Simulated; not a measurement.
## Single-point calculation of CH3Cl2Si

CH3Cl2Si, multiplicity 2, SMILES [CH2][SiH](Cl)Cl, computed with CCSD/6-31G*, UHF.

The geometry comes from this level: PBE0-D4/def2-TZVP.

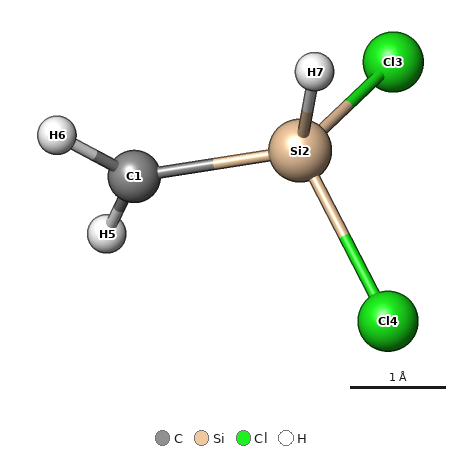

Figure 1. The structure as given in the input (ball-and-stick view, seen at a tilt; atoms are numbered from 1 in the order of the input).

### Input file
```yaml
crystal:
  periodic: [false, false, false]
  atoms:
    - {symbol: C, position_ang: [-0.692700, 0.892600, 0.197500]}
    - {symbol: Si, position_ang: [0.466300, -0.499500, -0.003900]}
    - {symbol: Cl, position_ang: [1.593800, -0.235400, -1.694300]}
    - {symbol: Cl, position_ang: [-0.574000, -2.252500, -0.209200]}
    - {symbol: H, position_ang: [-1.447700, 1.127200, -0.545500]}
    - {symbol: H, position_ang: [-0.668800, 1.540600, 1.067500]}
    - {symbol: H, position_ang: [1.384500, -0.641000, 1.142000]}
basis:
  gaussian:
    orbitals: 6-31G_st_-spherical.json
magnetization:
  spin_polarized: true
  initial_magnetization: 1
correlation:
  method: ccsd
  frozen_orbitals: {C: 1, Cl: 5, H: 0, Si: 5}
accuracy: high
scf:
  omitted_lower_state_checks: [cluster_reference, increment]
```

Machine: 1 thread of Arm Neoverse V2, 24 GiB of memory available, shared host.

Launched with:
```bash
dft run input.yaml --threads 1 --pin off --max-ram 3480MiB --events-out events.jsonl --progress --plain --runs-dir runs
```

### The program's output
```
Functional definition: HF
  name "HF"
  exchange = exact_x
  correlation = 0
these checks for a lower state are left out or cut short: cluster_reference, increment
1599 factors; integrals over basis functions are off by at most 3.7e-9 eV
mean field evaluation 1: about -33946.2177 eV, gradient 1.4e1 eV
mean field evaluation 2: about -33946.3038 eV, gradient 1.4e1 eV
mean field evaluation 4: about -33947.7933 eV, gradient 1.7e0 eV
mean field evaluation 8: about -33947.8258 eV, gradient 2.3e-1 eV
mean field evaluation 16: about -33947.8269 eV, gradient 2.7e-8 eV
mean field -33947.82689157 eV, -1247.5596276017 hartree, gradient 5.3e-8 eV, S^2 0.759953; 0 other end points of the search recorded, 0 dependent functions left out
16 core orbitals not correlated: weight in the atoms' cores, before any rotation towards them, 1.000 or more for the frozen orbitals, at most 0.000 for the correlated occupied ones
reference -33947.82689157 eV, -1247.5596276017 hartree; 13, 12 occupied and 45, 46 virtual orbitals, 1599 factors
second order -11.74519967 eV of doubles, -0.00000000 eV of singles
cycle   1  -12.74042312 eV  change    -1.0e0 eV  update   7.3e-2
cycle   2  -13.05270660 eV  change   -3.1e-1 eV  update   2.3e-2
cycle   3  -13.10369400 eV  change   -5.1e-2 eV  update   1.0e-2
cycle   4  -13.10394151 eV  change   -2.5e-4 eV  update   3.5e-3
cycle   5  -13.10347377 eV  change    4.7e-4 eV  update   1.5e-3
cycle   6  -13.10382799 eV  change   -3.5e-4 eV  update   4.8e-4
cycle   7  -13.10400449 eV  change   -1.8e-4 eV  update   2.0e-4
cycle   8  -13.10401506 eV  change   -1.1e-5 eV  update   6.6e-5
cycle   9  -13.10400958 eV  change    5.5e-6 eV  update   3.2e-5
cycle  10  -13.10400374 eV  change    5.8e-6 eV  update   9.7e-6
cycle  11  -13.10400326 eV  change    4.7e-7 eV  update   3.9e-6
cycle  12  -13.10400238 eV  change    8.8e-7 eV  update   1.2e-6
cycle  13  -13.10400229 eV  change    9.4e-8 eV  update   4.5e-7
cycle  14  -13.10400199 eV  change    3.0e-7 eV  update   1.7e-7
cycle  15  -13.10400193 eV  change    5.8e-8 eV  update   6.9e-8
cycle  16  -13.10400192 eV  change    7.0e-9 eV  update   3.2e-8
cycle  17  -13.10400193 eV  change   -5.8e-9 eV  update   2.1e-8
cycle  18  -13.10400197 eV  change   -4.2e-8 eV  update   8.0e-8
cycle  19  -13.10400198 eV  change   -6.9e-9 eV  update   1.9e-8
cycle  20  -13.10400198 eV  change   -3.5e-9 eV  update   5.1e-9
cycle  21  -13.10400198 eV  change   -1.9e-9 eV  update   2.2e-9
cycle  22  -13.10400198 eV  change   -1.0e-9 eV  update  9.5e-10
Total energy: -33960.93089355 eV, -1248.0411907924 hartree
Checks for a lower state left out: cluster_reference, increment
```

### Key numbers

- outcome: converged
- total energy: −1248.041191 hartree
- SCF energy: −1247.559628 hartree
- MP2 energy: −1247.991256 hartree
- CCSD energy: −1248.041191 hartree
- correlation energy: −0.481563 hartree
- basis functions: 74
- T1 diagnostic: 0.010
- ⟨S²⟩: 0.760
- SCF solution under orbital rotations: stable
- wall time: 20 s
- peak memory: 0.48 GiB
